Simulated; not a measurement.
Run report: CH5AlCl2O, geometry relaxation (part 2 of 2)

CH5AlCl2O; RKS PBE0-D4/def2-TZVP. The geometry is a transition state displaced along its imaginary mode. The reaction was set up to form Al1–O6 and H2–H5 and to break Al1–H2 and H5–O6 (atoms counted from 1 in the order of the input); sticks are drawn by distance alone.

Geometry of the input (Å):
```
Al -1.4771  0.3260  -0.1780
H  -1.6546  -1.0717  0.6796
Cl -1.3526  0.0274  -2.2609
Cl -2.5140  1.9689  0.5760
H  -0.2863  -0.7330  0.8036
O  0.1876  0.0017  0.6094
C  1.5221  -0.1163  0.0436
H  1.9148  0.8801  -0.1798
H  2.1642  -0.5866  0.7834
H  1.4959  -0.6965  -0.8768
```

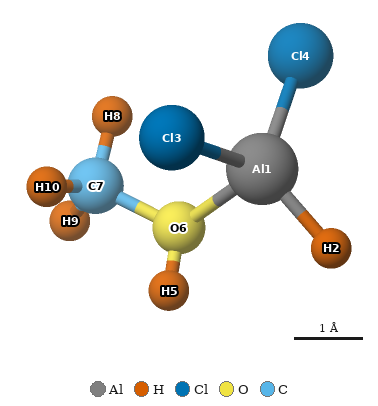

**Figure 1.** The geometry at step 12 of the log (ball-and-stick view, seen at a tilt; atoms are numbered from 1 in the order of the input).

**Trajectory as extended XYZ, continued**
```
10
Properties=species:S:1:pos:R:3:forces:R:3 step=5 energy=-34799.73532
Al   -1.5958    0.1581   -0.1440    0.2426   0.4303  -0.1014
H    -2.2227   -1.1056    0.5427   -0.1197  -0.1146   0.0503
Cl   -1.1080    0.0723   -2.2167   -0.0540  -0.0378   0.1071
Cl   -2.1772    2.0927    0.5207    0.0673  -0.2324  -0.0641
H     0.0889   -0.9870    1.1249    0.1718   1.3412  -0.6712
O     0.1831   -0.1106    0.6553   -0.0380  -1.4789   0.6336
C     1.4717   -0.0526   -0.0032    0.1058   0.1513   0.0744
H     1.6442    0.9920   -0.2776   -0.0971  -0.2153   0.0707
H     2.2487   -0.3852    0.6973   -0.2441   0.1221  -0.1234
H     1.4672   -0.6741   -0.8992   -0.0346   0.0340   0.0240
10
Properties=species:S:1:pos:R:3:forces:R:3 step=6 energy=-34799.79228
Al   -1.5545    0.1744   -0.1536   -0.1017  -0.3525   0.1570
H    -2.3308   -1.0344    0.5193    0.0272   0.0543  -0.0223
Cl   -1.1701    0.0199   -2.2322    0.0905   0.0267  -0.0314
Cl   -1.9794    2.1105    0.5444    0.0542   0.1828   0.0186
H     0.1446   -1.1138    1.0901    0.0596   0.2957  -0.2311
O     0.1794   -0.2588    0.6327   -0.2142  -0.1034   0.0409
C     1.4577   -0.0264    0.0054   -0.1467  -0.1275   0.1774
H     1.4743    1.0185   -0.2988   -0.0279  -0.0606   0.0046
H     2.2247   -0.2118    0.7556    0.1333   0.0191  -0.1248
H     1.5543   -0.6784   -0.8628    0.1257   0.0653   0.0111
10
Properties=species:S:1:pos:R:3:forces:R:3 step=7 energy=-34799.81836
Al   -1.5692    0.1502   -0.1426    0.0365  -0.1048   0.0496
H    -2.3974   -1.0002    0.5541   -0.0062   0.0128  -0.0102
Cl   -1.1708   -0.0370   -2.2216    0.0136  -0.0032   0.0065
Cl   -1.8223    2.1384    0.5163    0.0185   0.0766  -0.0033
H     0.1558   -1.2045    1.0078    0.0133   0.1422  -0.0951
O     0.1616   -0.3196    0.6191    0.0239  -0.2039   0.0454
C     1.4381   -0.0067    0.0247   -0.1747   0.2031  -0.0438
H     1.3760    1.0408   -0.2680    0.0551  -0.0640   0.0061
H     2.2222   -0.1380    0.7667    0.0138  -0.0276   0.0496
H     1.6061   -0.6236   -0.8564    0.0061  -0.0312  -0.0050
10
Properties=species:S:1:pos:R:3:forces:R:3 step=8 energy=-34799.82793
Al   -1.5666    0.1385   -0.1301    0.0201  -0.0087  -0.0005
H    -2.4342   -0.9652    0.5886   -0.0010  -0.0064   0.0025
Cl   -1.1873   -0.0994   -2.2097    0.0011  -0.0119   0.0092
Cl   -1.7443    2.1570    0.4741    0.0334   0.0110  -0.0026
H     0.1703   -1.2711    0.9290    0.0397   0.0424  -0.0373
O     0.1593   -0.3609    0.6112   -0.0628   0.0200  -0.0140
C     1.4258    0.0186    0.0371    0.0309  -0.0552   0.0124
H     1.3541    1.0720   -0.2205   -0.0739   0.0181   0.0386
H     2.2052   -0.1266    0.7845    0.0041  -0.0020  -0.0243
H     1.6177   -0.5630   -0.8641    0.0084  -0.0073   0.0160
10
Properties=species:S:1:pos:R:3:forces:R:3 step=9 energy=-34799.83297
Al   -1.5645    0.1242   -0.1281    0.0416   0.0929   0.0197
H    -2.4793   -0.9179    0.6298   -0.0011   0.0715  -0.0241
Cl   -1.2315   -0.2106   -2.2077   -0.0323   0.0279   0.0683
Cl   -1.5512    2.1817    0.4296   -0.0200  -0.1999  -0.0729
H     0.1880   -1.3724    0.8152    0.0350   0.3789  -0.1188
O     0.1460   -0.4283    0.5927    0.1052  -0.2475   0.0399
C     1.4010    0.0554    0.0621    0.0393  -0.0506  -0.0975
H     1.2666    1.1193   -0.1406   -0.0576  -0.1451   0.0595
H     2.1790   -0.0820    0.8137   -0.0457  -0.0068  -0.0199
H     1.6461   -0.4695   -0.8667   -0.0645   0.0787   0.1458
10
Properties=species:S:1:pos:R:3:forces:R:3 step=10 energy=-34799.83757
Al   -1.5567    0.1048   -0.1206   -0.0517   0.1706  -0.0296
H    -2.5147   -0.8850    0.6515    0.0662   0.0075  -0.0232
Cl   -1.2507   -0.2145   -2.2038    0.0021  -0.0556   0.0362
Cl   -1.5433    2.1722    0.3792    0.0170  -0.1114   0.0107
H     0.2101   -1.3891    0.7875    0.0367   0.1166  -0.0347
O     0.1576   -0.4449    0.5926    0.0027  -0.0918   0.0107
C     1.4062    0.0596    0.0703   -0.0009   0.0136  -0.0476
H     1.2561    1.1258   -0.0955   -0.0081  -0.0730   0.0232
H     2.1891   -0.0954    0.8122   -0.0301  -0.0082  -0.0020
H     1.6462   -0.4336   -0.8734   -0.0337   0.0317   0.0564
10
Properties=species:S:1:pos:R:3:forces:R:3 step=11 energy=-34799.84141
Al   -1.5571    0.1167   -0.1270   -0.0276   0.0062   0.0160
H    -2.5062   -0.8681    0.6572    0.0164  -0.0003  -0.0095
Cl   -1.2438   -0.2730   -2.1953   -0.0107   0.0080  -0.0124
Cl   -1.5324    2.1739    0.3821    0.0163  -0.0137  -0.0234
H     0.2069   -1.3865    0.7583    0.0199  -0.1254   0.0150
O     0.1546   -0.4428    0.5855   -0.0261   0.1031   0.0196
C     1.4031    0.0654    0.0731   -0.0123  -0.0098   0.0453
H     1.2581    1.1341   -0.0567    0.0149   0.0420   0.0002
H     2.1860   -0.1205    0.8073   -0.0021   0.0035  -0.0119
H     1.6309   -0.3993   -0.8842    0.0113  -0.0135  -0.0389
10
Properties=species:S:1:pos:R:3:forces:R:3 step=12 energy=-34799.84168
Al   -1.5654    0.1147   -0.1271    0.0565  -0.0074   0.0255
H    -2.5153   -0.8644    0.6592    0.0041  -0.0140   0.0034
Cl   -1.2384   -0.2907   -2.1894   -0.0112  -0.0054  -0.0259
Cl   -1.5352    2.1737    0.3614    0.0075   0.0241  -0.0071
H     0.2154   -1.3863    0.7458   -0.0424   0.0068   0.0136
O     0.1554   -0.4356    0.5999   -0.0095  -0.0571  -0.0091
C     1.4016    0.0682    0.0779   -0.0049   0.0551  -0.0110
H     1.2766    1.1423   -0.0247   -0.0221   0.0355   0.0021
H     2.1944   -0.1460    0.7904    0.0382  -0.0186   0.0570
H     1.6109   -0.3760   -0.8933   -0.0163  -0.0189  -0.0485
10
Properties=species:S:1:pos:R:3:forces:R:3 step=13 energy=-34799.84334
Al   -1.5583    0.1133   -0.1276    0.0107  -0.0236  -0.0011
H    -2.5100   -0.8563    0.6695   -0.0057   0.0117   0.0073
Cl   -1.2672   -0.3163   -2.1926    0.0029   0.0068   0.0086
Cl   -1.4913    2.1791    0.3384   -0.0029  -0.0060  -0.0058
H     0.2172   -1.4061    0.7198   -0.0250   0.0435  -0.0023
O     0.1538   -0.4521    0.5938    0.0083  -0.0436  -0.0146
C     1.3969    0.0767    0.0867    0.0216   0.0230  -0.0054
H     1.2572    1.1524    0.0057   -0.0053  -0.0174   0.0064
H     2.1890   -0.1439    0.8007    0.0055  -0.0021  -0.0006
H     1.6127   -0.3470   -0.8941   -0.0101   0.0077   0.0075
10
Properties=species:S:1:pos:R:3:forces:R:3 step=14 energy=-34799.84379
Al   -1.5572    0.1089   -0.1278    0.0037  -0.0163   0.0009
H    -2.5159   -0.8418    0.6838   -0.0025   0.0063  -0.0050
Cl   -1.2695   -0.3373   -2.1897   -0.0050  -0.0007   0.0037
Cl   -1.4736    2.1780    0.3195   -0.0063   0.0067  -0.0007
H     0.2197   -1.4157    0.6993   -0.0143   0.0208  -0.0002
O     0.1537   -0.4602    0.5897    0.0110  -0.0214  -0.0042
C     1.3950    0.0820    0.0913    0.0214   0.0230  -0.0037
H     1.2509    1.1592    0.0351    0.0074  -0.0365   0.0036
H     2.1893   -0.1534    0.7990   -0.0093   0.0035  -0.0198
H     1.6077   -0.3198   -0.9000   -0.0061   0.0146   0.0254
10
Properties=species:S:1:pos:R:3:forces:R:3 step=15 energy=-34799.84404
Al   -1.5556    0.1070   -0.1281   -0.0162  -0.0129   0.0012
H    -2.5218   -0.8295    0.6908    0.0058  -0.0001  -0.0013
Cl   -1.2780   -0.3599   -2.1867    0.0035   0.0002   0.0015
Cl   -1.4702    2.1798    0.3017    0.0050   0.0040   0.0000
H     0.2226   -1.4212    0.6826   -0.0121   0.0163   0.0011
O     0.1556   -0.4642    0.5885    0.0080  -0.0102  -0.0053
C     1.3965    0.0858    0.0963    0.0147   0.0207  -0.0076
H     1.2550    1.1644    0.0661    0.0090  -0.0363   0.0023
H     2.1939   -0.1688    0.7941   -0.0139   0.0047  -0.0224
H     1.6022   -0.2936   -0.9053   -0.0039   0.0137   0.0304
10
Properties=species:S:1:pos:R:3:forces:R:3 step=16 energy=-34799.84421
Al   -1.5575    0.1053   -0.1282    0.0025  -0.0051   0.0000
H    -2.5228   -0.8259    0.6973    0.0014   0.0016  -0.0017
Cl   -1.2785   -0.3749   -2.1835   -0.0024  -0.0021  -0.0045
Cl   -1.4642    2.1808    0.2876   -0.0017   0.0022   0.0027
H     0.2216   -1.4222    0.6730   -0.0059   0.0036   0.0025
O     0.1550   -0.4645    0.5879    0.0109   0.0016  -0.0005
C     1.3962    0.0888    0.0993    0.0039   0.0089  -0.0047
H     1.2596    1.1678    0.0892    0.0044  -0.0196   0.0019
H     2.1962   -0.1821    0.7874   -0.0118   0.0021  -0.0146
H     1.5946   -0.2732   -0.9098   -0.0013   0.0068   0.0188
10
Properties=species:S:1:pos:R:3:forces:R:3 step=17 energy=-34799.84427
Al   -1.5578    0.1042   -0.1304    0.0036   0.0038   0.0044
H    -2.5219   -0.8242    0.6990   -0.0006  -0.0037  -0.0023
Cl   -1.2807   -0.3820   -2.1846    0.0003  -0.0004   0.0019
Cl   -1.4663    2.1804    0.2828   -0.0002   0.0015  -0.0019
H     0.2204   -1.4201    0.6722   -0.0018  -0.0018   0.0042
O     0.1551   -0.4622    0.5890    0.0056   0.0016  -0.0063
C     1.3970    0.0899    0.1007   -0.0022   0.0000  -0.0009
H     1.2660    1.1690    0.1010   -0.0013  -0.0002   0.0023
H     2.1984   -0.1913    0.7824   -0.0038  -0.0007  -0.0026
H     1.5900   -0.2637   -0.9120    0.0002  -0.0001   0.0011
10
Properties=species:S:1:pos:R:3:forces:R:3 step=18 energy=-34799.84429
Al   -1.5577    0.1048   -0.1294    0.0032   0.0021  -0.0020
H    -2.5216   -0.8263    0.6972   -0.0001   0.0002   0.0031
Cl   -1.2792   -0.3831   -2.1831    0.0012   0.0000  -0.0023
Cl   -1.4686    2.1818    0.2804    0.0003  -0.0028   0.0011
H     0.2196   -1.4187    0.6743   -0.0009  -0.0033   0.0033
O     0.1553   -0.4608    0.5901    0.0001   0.0025  -0.0027
C     1.3971    0.0898    0.1004   -0.0033  -0.0020   0.0016
H     1.2687    1.1690    0.1045   -0.0015   0.0063   0.0011
H     2.1994   -0.1954    0.7792    0.0012  -0.0013   0.0024
H     1.5870   -0.2612   -0.9135   -0.0001  -0.0018  -0.0055
10
Properties=species:S:1:pos:R:3:forces:R:3 step=19 energy=-34799.84430
Al   -1.5575    0.1049   -0.1299    0.0027   0.0000   0.0005
H    -2.5211   -0.8262    0.6972   -0.0008   0.0002   0.0010
Cl   -1.2780   -0.3831   -2.1835    0.0001   0.0010  -0.0012
Cl   -1.4685    2.1815    0.2813   -0.0002  -0.0014  -0.0005
H     0.2194   -1.4185    0.6755   -0.0006  -0.0010   0.0023
O     0.1551   -0.4607    0.5902   -0.0003   0.0002  -0.0021
C     1.3968    0.0897    0.1001   -0.0020  -0.0010   0.0014
H     1.2684    1.1691    0.1043   -0.0004   0.0033   0.0005
H     2.1992   -0.1955    0.7787    0.0016  -0.0006   0.0014
H     1.5864   -0.2613   -0.9139   -0.0002  -0.0007  -0.0032
```

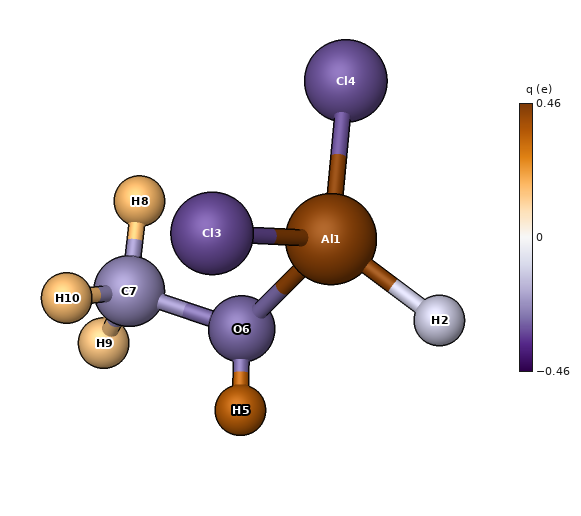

**Figure 2.** Mulliken charges, as the colour of each atom (ball-and-stick view, seen at a tilt; atoms are numbered from 1 in the order of the input; Mulliken charges depend strongly on the basis). By element: Al +0.43, H −0.12 to +0.35, Cl −0.32 to −0.31, O −0.29 and C −0.24 e.

Run time: the PBE0-D4/def2-TZVP run behind this (10 atoms in its input) took 48 s of wall time on 8 threads of Arm Neoverse V1. Launch command: `dft run in.yaml --threads 8 --pin off --events-out ev --progress --plain --max-ram 19148MiB`. The host was shared, so the time is rough. The program was a development build.
